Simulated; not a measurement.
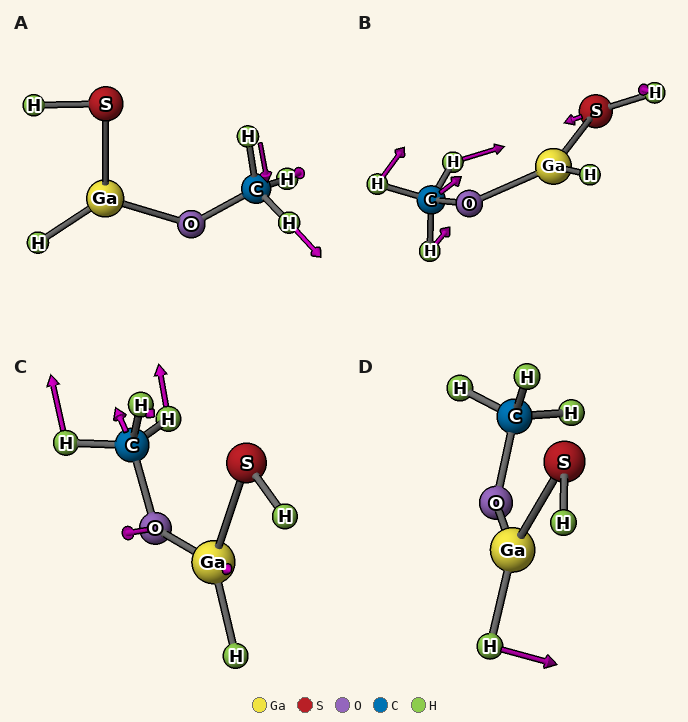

4 normal modes of one molecule or complex, as arrows. Harmonic vibrations computed with RKS PBE0-D4/def2-TZVP at a stationary point of the same level.

### Match the panels to the wavenumbers 109 cm⁻¹, 468 cm⁻¹, 626 cm⁻¹, 3062 cm⁻¹.

A: 3062 cm⁻¹, out-of-phase stretching of 3 C–H bonds
B: 109 cm⁻¹
C: 626 cm⁻¹, Ga–O stretching
D: 468 cm⁻¹, a torsion or out-of-plane motion in which bond lengths and bond angles hardly change

Cost: the PBE0-D4/def2-TZVP vibrational analysis behind this (9 atoms in its input) needed 2.2 min of wall time on 4 threads (processor not recorded). The program was a development build.
